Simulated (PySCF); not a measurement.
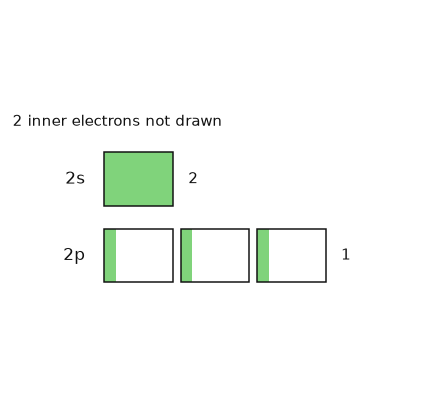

Fig. 1: The outer shells of the nominal configuration: a box for each of the 2l + 1 orbitals, shaded by the share of the shell that is filled, with the electron count at the right.

## Atomic calculation, with input and output: O³⁺

System: O³⁺, configuration 1s2 2s2 2p1, multiplicity 2.
Method: unrestricted r2SCAN, jorge-DZP-DKH, spin-free X2C-1e, Gaussian nucleus (PySCF).

## Input
```python
from pyscf import gto, scf, dft, mp, cc
import basis_set_exchange as bse
mol = gto.M(atom="O 0 0 0", charge=3, spin=1, symmetry="D2h",
            basis=gto.basis.parse(bse.get_basis("jorge-DZP-DKH", elements=["O"], fmt="nwchem", header=False)),
            nucmod="G")
mf = dft.UKS(mol, xc="R2SCAN").sfx2c1e()
mf.irrep_nelec = {'Ag': (2, 2), 'B2u': (1, 0)}
mf.kernel()
```

The script is an equivalent of what the driver set up; the driver computed the properties (radii, ⟨L²⟩, response) afterwards. It also set what the script leaves out: max_cycle = 3, guess = atom. It held the occupations shell by shell, which the script's counts by irreducible representation don't always enforce.

Hardware: 1 thread of Arm Neoverse V1, 95 GiB of memory available, shared host.

The run was one of a batch that the task file lists, launched with:
```bash
OMP_NUM_THREADS=1 python <driver script> TASK.json OUT
```

## Log (extracts)
```
damping factor = 0
level_shift factor = 0
DIIS = <class 'pyscf.scf.diis.CDIIS'>
diis_start_cycle = 1
diis_space = 10
diis_damp = 0
SCF conv_tol = 1e-09
SCF conv_tol_grad = None
number electrons alpha = 3  beta = 2
irrep_nelec {'Ag': (2, 2), 'B1g': (0, 0), 'B2g': (0, 0), 'B3g': (0, 0), 'B1u': (0, 0), 'B2u': (1, 0), 'B3u': (0, 0)}
XC functionals = R2SCAN
    J. W. Furness, A. D. Kaplan, J. Ning, J. P. Perdew, and J. Sun.,  J. Phys. Chem. Lett. 11, 8208-8215 (2020)
    J. W. Furness, A. D. Kaplan, J. Ning, J. P. Perdew, and J. Sun.,  J. Phys. Chem. Lett. 11, 9248-9248 (2020)
    J. W. Furness, A. D. Kaplan, J. Ning, J. P. Perdew, and J. Sun.,  J. Phys. Chem. Lett. 11, 8208-8215 (2020)
    J. W. Furness, A. D. Kaplan, J. Ning, J. P. Perdew, and J. Sun.,  J. Phys. Chem. Lett. 11, 9248-9248 (2020)
alpha HOMO (B2u) = -0.377058569353751  LUMO (B3u) = -0.377058569359828

WARN: HOMO -0.377058569353751 >= LUMO -0.377058569359828

cycle= 1 E= -70.944130106543  delta_E= 4.04  |g|= 0.831  |ddm|= 1.09
alpha HOMO (B2u) = -2.68472806317381  LUMO (B3u) = -2.58322634955752
  HOMO = -2.68472806317  LUMO = -2.58322634956  gap/eV = 2.76200
cycle= 2 E= -71.2323978233121  delta_E= -0.288  |g|= 0.131  |ddm|= 0.929
alpha HOMO (B2u) = -2.4947647467816  LUMO (B3u) = -2.38386452215156
  HOMO = -2.49476474678  LUMO = -2.38386452215  gap/eV = 3.01775
cycle= 3 E= -71.2352495504995  delta_E= -0.00285  |g|= 0.00683  |ddm|= 0.0901
SCF not converged.
SCF energy = -71.2352495504995 after 3 cycles  <S^2> = 0.7516225  2S+1 = 2.0016218
```

## What the run reported

- outcome: not converged
- total energy: −71.235250 hartree
- ⟨S²⟩: 0.752
- ⟨L²⟩: 2.00
- SCF iterations: 3

## What went wrong

The input is odd on purpose: too few SCF iterations. The run did not meet its convergence test in 3 iterations, so its last values are not results.

The PySCF run behind this lasted 0.12 s of wall time on one thread of Arm Neoverse V1. The machine was shared, so the time is rough. Work shared with other runs, such as the integrals, isn't counted.
